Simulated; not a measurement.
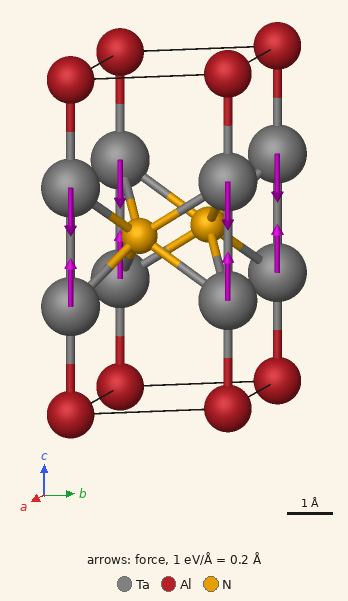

Starting geometry of a crystal of Ta2AlN2 (a generated structure, set up in P6/mmm) (coarse preliminary run) with the computed forces as purple arrows. A ball-and-stick model of the cell of the calculation, seen slightly off an axis.

All numbers below come from an electronic-structure code, DFT PBE, scalar-relativistic, plane waves, PAW.

Input file:
```yaml
crystal:
  lattice:
    - [3.60952997, 0.0, 0.0]
    - [-1.80476498, 3.12594465, 0.0]
    - [0.0, 0.0, 7.64157989]
  atoms:
    - { symbol: Ta, position: [0.0, 0.0, 0.32272431] }
    - { symbol: Ta, position: [0.0, 0.0, 0.67727569] }
    - { symbol: Al, position: [0.0, 0.0, 0.0] }
    - { symbol: "N", position: [0.33333333, 0.66666667, 0.5] }
    - { symbol: "N", position: [0.66666667, 0.33333333, 0.5] }
basis:
  ecutwfc: 420
kpoints:
  mp_grid: { grid: [6, 6, 2] }
hamiltonian:
  xc: pbe
scf:
  occupations: { method: gaussian, width: 0.1 }
  lower_state_search: "off"
output:
  forces: true
  stress: true
  eigenvalues: true
relax:
  adjacent_minimum: "off"
  f_tol: 0.04
  max_steps: 70
  cell: { stress_tol: 0.4 }
```

Launched with:
```bash
dft run input.yaml --threads 1 --pin off --max-ram 2560MiB --backend cpu --events-out ev --progress --plain --runs-dir out
```

**Is this structure relaxed? If not, where do the atoms go?**

It isn't relaxed: the largest force vector, on Ta atoms, is 5.59 eV/Å. The atoms end up moving mostly along the starting forces (cosine between the two patterns 1.00). The largest moves relative to the cell, 0.15 Å, are those of Ta1 and Ta2. Ta2 goes along −c. N and Al stay in place. The drawn cell changes as follows: a = b 3.610 → 3.406 Å (−5.6 %), c 7.642 → 7.799 Å (+2.1 %); the volume changes by −9.1 %. Near-neighbour distances that change, for instance: Ta1–Ta2 2.709 → 2.466 Å, Ta1–Al3 2.466 → 2.667 Å, Ta1–N4 2.486 → 2.321 Å. The space group stays P6/mmm (No. 191). Over 4 accepted moves (5 points after the start) the energy falls by 1.579 eV per cell of the calculation. Largest force component: 5.6 eV/Å at the start, 0.011 eV/Å at the end. Pressure: −13.75 GPa at the start and −0.26 GPa at the end. The SCF was repeated once at an unchanged geometry on a basis and grid sized afresh for the cell, which shifted the energy by 4.9 meV per cell of the calculation at most.

Limits of the set-up: the k-point mesh may be coarse for a cell with partly filled bands.

The PBE cell relaxation behind this (5 atoms in its input) took 13 s of wall time on one thread of Intel Xeon at 2.7 GHz, with a peak memory of 0.38 GiB. The host was shared, and the program was a development build.
